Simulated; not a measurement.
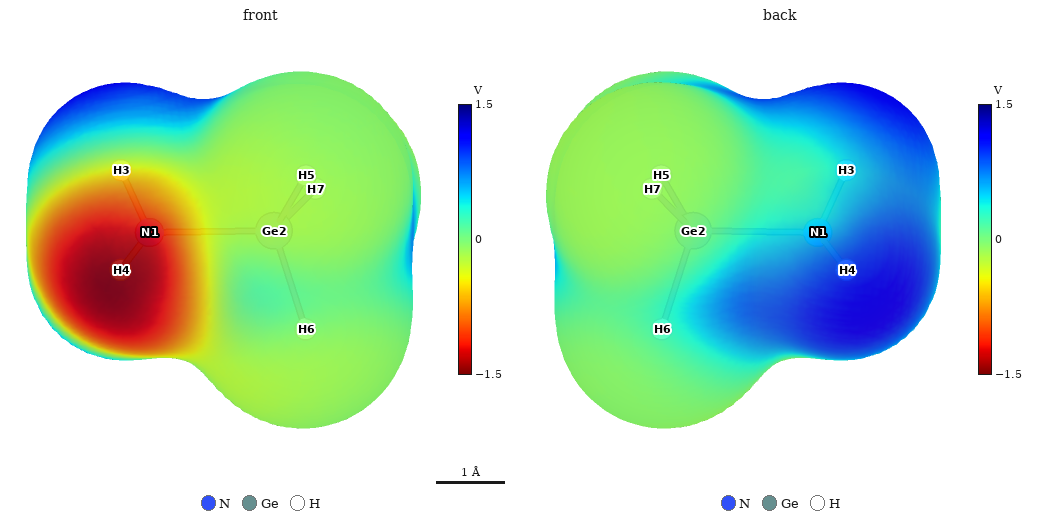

*GeH5N (SMILES [NH2][GeH3]). The electrostatic potential painted on the density surface at 0.001 e/bohr³, seen from the front and from behind; red is negative and blue positive.*

Method: RKS B3LYP/def2-SVP.

```yaml
atoms:
  - { symbol: N, position_ang: [0.0235, -1.1718, 0.0626] }
  - { symbol: Ge, position_ang: [0.1327, 0.6692, -0.0932] }
  - { symbol: H, position_ang: [-0.2028, -1.4899, 1.0044] }
  - { symbol: H, position_ang: [-0.6411, -1.6010, -0.5805] }
  - { symbol: H, position_ang: [1.2195, 1.1393, 0.8940] }
  - { symbol: H, position_ang: [0.5442, 0.9674, -1.5487] }
  - { symbol: H, position_ang: [-1.1813, 1.4390, 0.2182] }
```

Q: Describe the electrostatic potential map.

A: The most negative region (about −1.4 V) lies over N1, the most positive (about +1.1 V) over H3 and H4. N1 is a likely acceptor of a hydrogen bond.

Timing: the B3LYP/def2-SVP relaxation behind this (7 atoms in its input) took 44 s on one thread of Intel Xeon Platinum 8488C (Sapphire Rapids). The host was shared with other jobs. The program was a development build.
